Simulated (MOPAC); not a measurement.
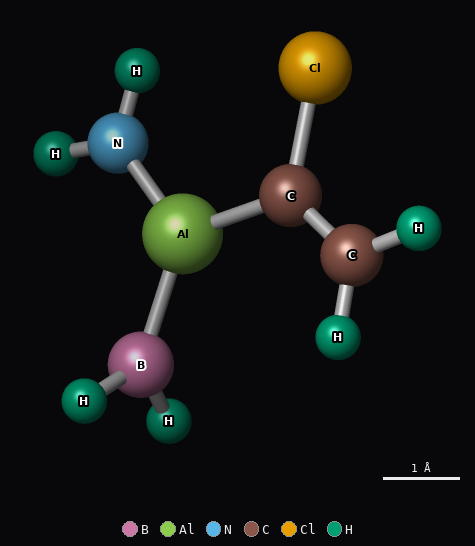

Figure 1. The starting structure (ball-and-stick view, seen at a tilt). Sticks mark near contacts.

## Geometry relaxation of C₂H₆AlBClN (charge +1) (part 1 of 3)

- system: C₂H₆AlBClN, charge +1, multiplicity 2
- method: AM1, unrestricted (MOPAC 23.2.5)

The geometry was optimised with AM1.

What the program printed
```
MOPAC v23.2.5
AM1 CALCULATION RESULTS

 *  AM1        - The AM1 Hamiltonian to be used
 *  DOUBLET    - SPIN STATE DEFINED AS A DOUBLET
 *
 *
 *
 *                 CHARGE ON SYSTEM = +1
 *
 *
 *
 *  THREADS=1  - MULTI-THREADING NOT USED
 *  CYCLES=    - DO A MAXIMUM OF 300 STEPS
 *  GNORM      - EXIT WHEN GRADIENT NORM DROPS BELOW 0.050
 *  AUX        - OUTPUT AUXILIARY INFORMATION
 *  DISP       - PRINT DISPERSION AND HYDROGEN BOND ENERGIES
AM1 DISP DOUBLET GNORM=0.05 CHARGE=1 CYCLES=300 THREADS=1 AUX(PRECISION=6)
 optimise of C2H6AlBClN

   ATOM   CHEMICAL          X               Y               Z
  NUMBER   SYMBOL      (ANGSTROMS)     (ANGSTROMS)     (ANGSTROMS)

     1       B         -0.16158800  *  -1.92205300  *  -0.29638700  *
     2      Al          0.43323100  *  -0.27769600  *   0.19773500  *
     3       N          1.88872700  *  -0.11012900  *   0.97992000  *
     4       C         -0.46181700  *   1.19985000  *  -0.10835000  *
     5       C         -1.63210300  *   1.29374300  *  -0.74039900  *
     6      Cl          0.30113500  *   2.61855800  *   0.49027200  *
     7       H         -0.84328700  *  -2.59815200  *   0.41455400  *
     8       H          0.08575700  *  -2.39939500  *  -1.36331800  *
     9       H          2.26007300  *   0.76093000  *   1.27119200  *
    10       H          2.49445700  *  -0.85461000  *   1.21611300  *
    11       H         -2.14531300  *   0.40438100  *  -1.13479600  *
    12       H         -2.16244000  *   2.24200600  *  -0.91284400  *

          CARTESIAN COORDINATES

    NO.       ATOM           X           Y           Z

     1         B         -0.1616     -1.9221     -0.2964
     2        Al          0.4332     -0.2777      0.1977
     3         N          1.8887     -0.1101      0.9799
     4         C         -0.4618      1.1999     -0.1084
     5         C         -1.6321      1.2937     -0.7404
     6        Cl          0.3011      2.6186      0.4903
     7         H         -0.8433     -2.5982      0.4146
     8         H          0.0858     -2.3994     -1.3633
     9         H          2.2601      0.7609      1.2712
    10         H          2.4945     -0.8546      1.2161
    11         H         -2.1453      0.4044     -1.1348
    12         H         -2.1624      2.2420     -0.9128

           Empirical Formula: C2 H6 N B Al Cl  =    12 atoms

      MOLECULAR POINT GROUP   :   Cs

 DOUBLET STATE CALCULATION

          UHF CALCULATION, NO. OF ALPHA ELECTRONS =   16
                           NO. OF BETA  ELECTRONS =   15

          Geometry optimization using EF

          DIAGONAL MATRIX USED AS START HESSIAN
```

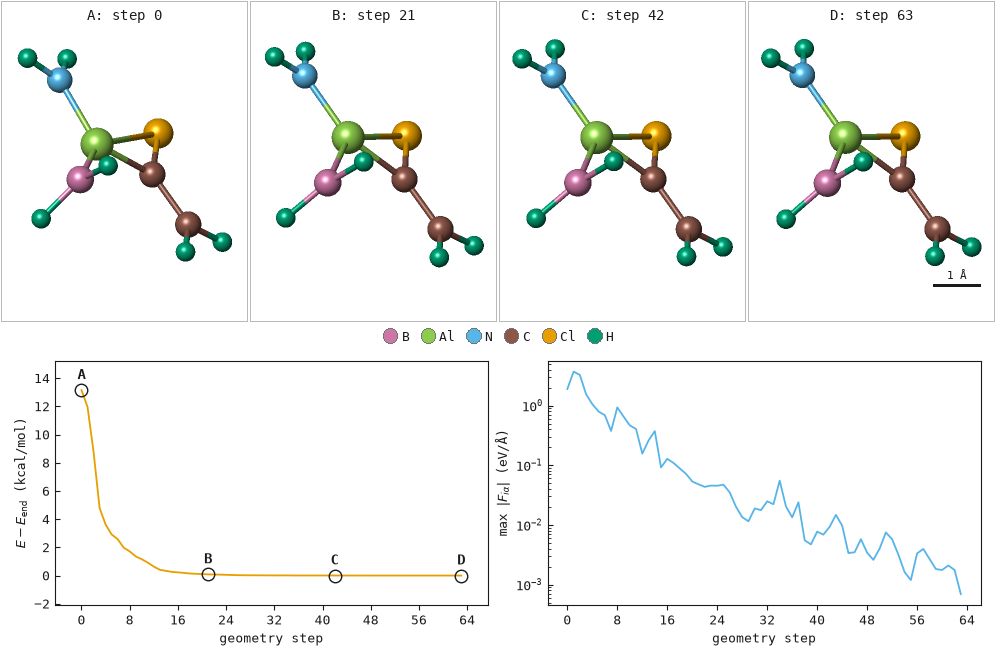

Figure 2. Frames of the relaxation (ball-and-stick view, seen at a tilt) above the curves, on which the letters mark them (steps are counted from 0).

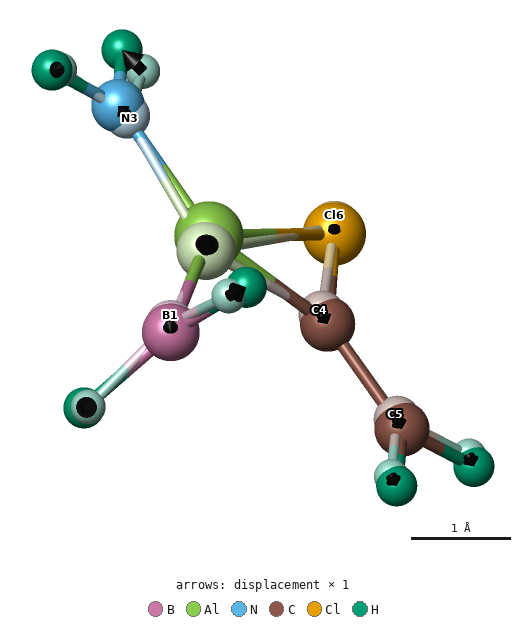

Figure 3. Start (faint) and end (solid) with the displacements as black arrows, at true length (ball-and-stick view, seen at a tilt). The two geometries are laid on each other by the best rigid fit. After 63 geometry steps the energy has fallen by 13.2 kcal/mol. The largest force component goes from 1.9 to 0.00069 eV/Å. The atom that moves furthest after the best rigid fit is H9 (0.31 Å). By element the largest moves are H 0.31 Å, Al 0.29 Å, N 0.14 Å, C 0.13 Å, B 0.12 Å, Cl 0.09 Å. Among the contacts that change: B1–Al2 1.817 → 2.220 Å, Al2–Cl6 2.914 → 2.623 Å, Al2–C4 1.754 → 1.722 Å, Al2–N3 1.661 → 1.634 Å. Among the angles that change: H7–B1–H8 115.1° → 146.5°, N3–Al2–C4 116.4° → 139.1°, Al2–B1–H7 122.5° → 106.5°. (Atoms are counted from 1 in the order of the input.)

```
 CYCLE:     1 TIME:   0.008 TIME LEFT:  2.00D  GRAD.:    94.280 HEAT:  219.1507
 CYCLE:     2 TIME:   0.004 TIME LEFT:  2.00D  GRAD.:   164.662 HEAT:  217.9603
 CYCLE:     3 TIME:   0.004 TIME LEFT:  2.00D  GRAD.:   130.303 HEAT:  214.7866
 CYCLE:     4 TIME:   0.008 TIME LEFT:  2.00D  GRAD.:    85.345 HEAT:  210.7960
 CYCLE:     5 TIME:   0.004 TIME LEFT:  2.00D  GRAD.:    57.150 HEAT:  209.6177
 CYCLE:     6 TIME:   0.008 TIME LEFT:  2.00D  GRAD.:    38.564 HEAT:  208.9111
 CYCLE:     7 TIME:   0.000 TIME LEFT:  2.00D  GRAD.:    39.929 HEAT:  208.5812
 CYCLE:     8 TIME:   0.004 TIME LEFT:  2.00D  GRAD.:    23.649 HEAT:  207.9740
 CYCLE:     9 TIME:   0.004 TIME LEFT:  2.00D  GRAD.:    36.092 HEAT:  207.7108
 CYCLE:    10 TIME:   0.004 TIME LEFT:  2.00D  GRAD.:    28.948 HEAT:  207.3534
 CYCLE:    11 TIME:   0.000 TIME LEFT:  2.00D  GRAD.:    18.490 HEAT:  207.1527
 CYCLE:    12 TIME:   0.004 TIME LEFT:  2.00D  GRAD.:    20.830 HEAT:  206.9147
 CYCLE:    13 TIME:   0.004 TIME LEFT:  2.00D  GRAD.:    10.701 HEAT:  206.6305
 CYCLE:    14 TIME:   0.004 TIME LEFT:  2.00D  GRAD.:    12.837 HEAT:  206.4057
 CYCLE:    15 TIME:   0.004 TIME LEFT:  2.00D  GRAD.:    13.439 HEAT:  206.3285
 CYCLE:    16 TIME:   0.000 TIME LEFT:  2.00D  GRAD.:     5.963 HEAT:  206.2561
 CYCLE:    17 TIME:   0.004 TIME LEFT:  2.00D  GRAD.:     6.999 HEAT:  206.2225
 CYCLE:    18 TIME:   0.004 TIME LEFT:  2.00D  GRAD.:     5.246 HEAT:  206.1828
 CYCLE:    19 TIME:   0.000 TIME LEFT:  2.00D  GRAD.:     3.810 HEAT:  206.1410
 CYCLE:    20 TIME:   0.004 TIME LEFT:  2.00D  GRAD.:     3.319 HEAT:  206.1220
 CYCLE:    21 TIME:   0.004 TIME LEFT:  2.00D  GRAD.:     3.028 HEAT:  206.0986
 CYCLE:    22 TIME:   0.000 TIME LEFT:  2.00D  GRAD.:     2.596 HEAT:  206.0810
 CYCLE:    23 TIME:   0.004 TIME LEFT:  2.00D  GRAD.:     2.341 HEAT:  206.0705
 CYCLE:    24 TIME:   0.000 TIME LEFT:  2.00D  GRAD.:     2.169 HEAT:  206.0615
 CYCLE:    25 TIME:   0.004 TIME LEFT:  2.00D  GRAD.:     2.265 HEAT:  206.0486
 CYCLE:    26 TIME:   0.004 TIME LEFT:  2.00D  GRAD.:     2.523 HEAT:  206.0350
 CYCLE:    27 TIME:   0.004 TIME LEFT:  2.00D  GRAD.:     1.883 HEAT:  206.0229
 CYCLE:    28 TIME:   0.000 TIME LEFT:  2.00D  GRAD.:     1.115 HEAT:  206.0171
 CYCLE:    29 TIME:   0.004 TIME LEFT:  2.00D  GRAD.:     0.815 HEAT:  206.0147
 CYCLE:    30 TIME:   0.004 TIME LEFT:  2.00D  GRAD.:     0.799 HEAT:  206.0131
 CYCLE:    31 TIME:   0.000 TIME LEFT:  2.00D  GRAD.:     0.989 HEAT:  206.0097
 CYCLE:    32 TIME:   0.004 TIME LEFT:  2.00D  GRAD.:     0.772 HEAT:  206.0081
 CYCLE:    33 TIME:   0.004 TIME LEFT:  2.00D  GRAD.:     0.801 HEAT:  206.0063
 CYCLE:    34 TIME:   0.004 TIME LEFT:  2.00D  GRAD.:     0.853 HEAT:  206.0049
 CYCLE:    35 TIME:   0.008 TIME LEFT:  2.00D  GRAD.:     2.113 HEAT:  206.0078
 CYCLE:    36 TIME:   0.000 TIME LEFT:  2.00D  GRAD.:     0.776 HEAT:  206.0017
 CYCLE:    37 TIME:   0.004 TIME LEFT:  2.00D  GRAD.:     0.513 HEAT:  206.0010
 CYCLE:    38 TIME:   0.004 TIME LEFT:  2.00D  GRAD.:     1.009 HEAT:  206.0019
 CYCLE:    39 TIME:   0.004 TIME LEFT:  2.00D  GRAD.:     0.303 HEAT:  206.0005
 CYCLE:    40 TIME:   0.004 TIME LEFT:  2.00D  GRAD.:     0.266 HEAT:  206.0004
 CYCLE:    41 TIME:   0.000 TIME LEFT:  2.00D  GRAD.:     0.365 HEAT:  206.0000
 CYCLE:    42 TIME:   0.004 TIME LEFT:  2.00D  GRAD.:     0.345 HEAT:  205.9996
 CYCLE:    43 TIME:   0.000 TIME LEFT:  2.00D  GRAD.:     0.338 HEAT:  205.9993
 CYCLE:    44 TIME:   0.004 TIME LEFT:  2.00D  GRAD.:     0.670 HEAT:  205.9988
 CYCLE:    45 TIME:   0.004 TIME LEFT:  2.00D  GRAD.:     0.353 HEAT:  205.9983
 CYCLE:    46 TIME:   0.004 TIME LEFT:  2.00D  GRAD.:     0.217 HEAT:  205.9979
 CYCLE:    47 TIME:   0.000 TIME LEFT:  2.00D  GRAD.:     0.215 HEAT:  205.9976
 CYCLE:    48 TIME:   0.004 TIME LEFT:  2.00D  GRAD.:     0.300 HEAT:  205.9974
 CYCLE:    49 TIME:   0.004 TIME LEFT:  2.00D  GRAD.:     0.184 HEAT:  205.9971
 CYCLE:    50 TIME:   0.000 TIME LEFT:  2.00D  GRAD.:     0.165 HEAT:  205.9970
 CYCLE:    51 TIME:   0.004 TIME LEFT:  2.00D  GRAD.:     0.183 HEAT:  205.9968
 CYCLE:    52 TIME:   0.004 TIME LEFT:  2.00D  GRAD.:     0.374 HEAT:  205.9967
 CYCLE:    53 TIME:   0.000 TIME LEFT:  2.00D  GRAD.:     0.243 HEAT:  205.9965
 CYCLE:    54 TIME:   0.004 TIME LEFT:  2.00D  GRAD.:     0.154 HEAT:  205.9964
 CYCLE:    55 TIME:   0.000 TIME LEFT:  2.00D  GRAD.:     0.103 HEAT:  205.9963
 CYCLE:    56 TIME:   0.004 TIME LEFT:  2.00D  GRAD.:     0.075 HEAT:  205.9962
 CYCLE:    57 TIME:   0.000 TIME LEFT:  2.00D  GRAD.:     0.208 HEAT:  205.9961
 CYCLE:    58 TIME:   0.004 TIME LEFT:  2.00D  GRAD.:     0.285 HEAT:  205.9961
 CYCLE:    59 TIME:   0.004 TIME LEFT:  2.00D  GRAD.:     0.163 HEAT:  205.9959
 CYCLE:    60 TIME:   0.000 TIME LEFT:  2.00D  GRAD.:     0.104 HEAT:  205.9958
 CYCLE:    61 TIME:   0.004 TIME LEFT:  2.00D  GRAD.:     0.101 HEAT:  205.9958
 CYCLE:    62 TIME:   0.000 TIME LEFT:  2.00D  GRAD.:     0.093 HEAT:  205.9957
 CYCLE:    63 TIME:   0.004 TIME LEFT:  2.00D  GRAD.:     0.084 HEAT:  205.9957
 CYCLE:    64 TIME:   0.004 TIME LEFT:  2.00D  GRAD.:     0.045 HEAT:  205.9956

     GRADIENT =  0.04538 IS LESS THAN CUTOFF =  0.05000

 -------------------------------------------------------------------------------
 AM1 DISP DOUBLET GNORM=0.05 CHARGE=1 CYCLES=300 THREADS=1 AUX(PRECISION=6)
 optimise of C2H6AlBClN

     GEOMETRY OPTIMISED USING EIGENVECTOR FOLLOWING (EF).
     SCF FIELD WAS ACHIEVED

                              AM1 CALCULATION

          FINAL HEAT OF FORMATION =        205.99562 KCAL/MOL =     861.88566 KJ/MOL

          TOTAL ENERGY            =     -23745.15790 KCAL/MOL = ELECTRONIC ENERGY + CORE-CORE REPULSION
          ENERGY OF ATOMS         =      23951.15351 KCAL/MOL
                              SUM =        205.99562 KCAL/MOL
          DISPERSION ENERGY       =          0.00000 KCAL/MOL
                              SUM =        205.99562 KCAL/MOL = FINAL HEAT OF FORMATION

          TOTAL ENERGY            =      -1029.68750 EV
          ELECTRONIC ENERGY       =      -3217.65917 EV
          CORE-CORE REPULSION     =       2187.97166 EV
          COSMO AREA              =        152.64 SQUARE ANGSTROMS
          COSMO VOLUME            =        148.61 CUBIC ANGSTROMS

          GRADIENT NORM           =          0.04538          =       0.01310 PER ATOM
          IONIZATION POTENTIAL    =         13.796483 EV
          ALPHA SOMO LUMO (EV)    =        -13.796 -4.814
          BETA  SOMO LUMO (EV)    =        -14.319 -7.380
          NO. OF ALPHA ELECTRONS  =         16
          NO. OF BETA  ELECTRONS  =         15
          MOLECULAR WEIGHT        =        117.3206         POINT GROUP:  Cs

          MOLECULAR DIMENSIONS (Angstroms)

            Atom       Atom       Distance
            H    12    H    10     6.15704
           Cl     6    H     8     4.83922
            H     7   Cl     6     2.19824

          SCF CALCULATIONS        =         70

          WALL-CLOCK TIME         =      0.203 SECONDS
          COMPUTATION TIME        =      0.197 SECONDS

   ATOM   CHEMICAL          X               Y               Z
  NUMBER   SYMBOL      (ANGSTROMS)     (ANGSTROMS)     (ANGSTROMS)

     1       B         -0.25612024  *  -2.01274737  *  -0.35412119  *
     2      Al          0.55865164  *  -0.04937712  *   0.28576483  *
     3       N          2.00460456  *  -0.19175254  *   1.03241864  *
     4       C         -0.55820017  *   1.18086310  *  -0.16556793  *
     5       C         -1.72348374  *   1.26761819  *  -0.79942455  *
     6      Cl          0.26932804  *   2.55058935  *   0.47599596  *
     7       H         -0.88389469  *  -2.43253184  *   0.56217969  *
     8       H          0.10973829  *  -2.19387893  *  -1.46895535  *
     9       H          2.52143993  *   0.58592278  *   1.38615734  *
    10       H          2.50075575  *  -1.03492400  *   1.20458103  *
    11       H         -2.24235944  *   0.38501008  *  -1.20410127  *
    12       H         -2.25092487  *   2.22438671  *  -0.96510496  *

                             CARTESIAN COORDINATES

   1    B       -0.256120236    -2.012747366    -0.354121185
   2   Al        0.558651643    -0.049377118     0.285764830
   3    N        2.004604565    -0.191752544     1.032418644
   4    C       -0.558200165     1.180863102    -0.165567929
   5    C       -1.723483740     1.267618190    -0.799424554
   6   Cl        0.269328042     2.550589352     0.475995959
   7    H       -0.883894690    -2.432531836     0.562179687
   8    H        0.109738286    -2.193878934    -1.468955347
   9    H        2.521439935     0.585922780     1.386157338
  10    H        2.500755750    -1.034923999     1.204581028
  11    H       -2.242359439     0.385010080    -1.204101274
  12    H       -2.250924874     2.224386710    -0.965104963

           Empirical Formula: C2 H6 N B Al Cl  =    12 atoms

      MOLECULAR POINT GROUP   :   Cs

          ALPHA EIGENVALUES
 -42.25200 -37.57682 -37.04690 -27.19703 -26.71327 -21.34787 -20.71443 -20.33322
 -19.35833 -18.43276 -17.78003 -16.59014 -15.93685 -15.53032 -14.36044 -13.79648
  -4.81385  -4.73515  -4.40409  -3.47217  -3.03822  -2.85926  -2.26181  -1.89127
   0.26153   0.30275   0.69272   0.73976   0.96082   1.51578

           BETA EIGENVALUES
 -42.04045 -37.51199 -36.96235 -26.63636 -26.33549 -21.27131 -20.47969 -20.20889
 -19.22366 -18.13130 -17.60576 -16.55242 -15.47171 -15.11595 -14.31895  -7.37968
  -4.81297  -4.18525  -4.06861  -3.29899  -2.97037  -2.69326  -2.06101  -1.62524
   0.26984   0.60617   0.68084   0.78096   1.01866   1.56536

              NET ATOMIC CHARGES AND DIPOLE CONTRIBUTIONS

  ATOM NO.   TYPE          CHARGE      No. of ELECS.   s-Pop       p-Pop
    1          B           0.423491        2.5765     1.38650     1.19001
    2         Al           0.579226        2.4208     0.92734     1.49343
    3          N          -0.478283        5.4783     1.47605     4.00224
    4          C          -0.313495        4.3135     1.25874     3.05475
    5          C          -0.084489        4.0845     1.25506     2.82942
    6         Cl           0.052458        6.9475     1.98321     4.96433
    7          H           0.032307        0.9677     0.96769
    8          H           0.032515        0.9675     0.96749
    9          H           0.231591        0.7684     0.76841
   10          H           0.217465        0.7825     0.78254
   11          H           0.135728        0.8643     0.86427
   12          H           0.171486        0.8285     0.82851
 DIPOLE           X         Y         Z       TOTAL
 POINT-CHG.    -0.895    -8.256    -1.473     8.434
 HYBRID         0.911     0.634     0.557     1.242
 SUM            0.016    -7.622    -0.916     7.677

          ATOMIC ORBITAL ELECTRON POPULATIONS

     Atom    s        px        py        pz
    1  B   1.38650   0.21268   0.32764   0.64969
    2 Al   0.92734   0.56014   0.49182   0.44147
    3  N   1.47605   1.29182   1.14969   1.56073
    4  C   1.25874   1.01535   0.94550   1.09390
    5  C   1.25506   0.91152   1.05741   0.86050
    6 Cl   1.98321   1.74169   1.38406   1.83857
    7  H   0.96769
    8  H   0.96749
    9  H   0.76841
   10  H   0.78254
   11  H   0.86427
   12  H   0.82851

                    (SZ)    =    0.500000
                    (S**2)  =    0.767959

          ATOMIC ORBITAL SPIN POPULATIONS

    Atom   Total    s     px     py     pz
         Atomic
    1  B  0.3560  0.008  0.058  0.270  0.020
    2 Al  0.2285  0.019 -0.011  0.214  0.006
    3  N  0.0267  0.008  0.012  0.002  0.005
    4  C  0.1972  0.031  0.043  0.065  0.058
    5  C -0.0983 -0.006 -0.022 -0.007 -0.063
    6 Cl  0.0950  0.000 -0.008  0.103 -0.000
    7  H  0.0804  0.080
    8  H  0.0784  0.078
    9  H  0.0212  0.021
   10  H -0.0013 -0.001
   11  H  0.0052  0.005
   12  H  0.0109  0.011

 *                    *
 * JOB ENDED NORMALLY *
 *                    *

 TOTAL JOB TIME:             0.20 SECONDS

 == MOPAC DONE ==
```

Trajectory as extended XYZ (Å, eV, eV/Å), 39 of the 64 frames kept, from step=0 to step=63
```
12
Properties=species:S:1:pos:R:3:forces:R:3 step=0 energy=9.50327
B    -0.1616   -1.9221   -0.2964   -0.9580  -1.6592  -0.6836
Al    0.4332   -0.2777    0.1977    1.4606   1.8964   0.9750
N     1.8887   -0.1101    0.9799   -0.7794  -0.7538  -0.4842
C    -0.4618    1.1999   -0.1084   -0.5782   0.6268  -0.2295
C    -1.6321    1.2937   -0.7404    0.0183  -0.4858  -0.0364
Cl    0.3011    2.6186    0.4903    0.0806  -1.1083  -0.0789
H    -0.8433   -2.5982    0.4146   -0.0281   0.5404   0.8568
H     0.0858   -2.3994   -1.3633    0.6314   0.6831  -0.4052
H     2.2601    0.7609    1.2712    0.1078   0.1662   0.0628
H     2.4945   -0.8546    1.2161    0.2302  -0.0593   0.1176
H    -2.1453    0.4044   -1.1348   -0.1322  -0.0227  -0.0682
H    -2.1624    2.2420   -0.9128   -0.0532   0.1762  -0.0262
```
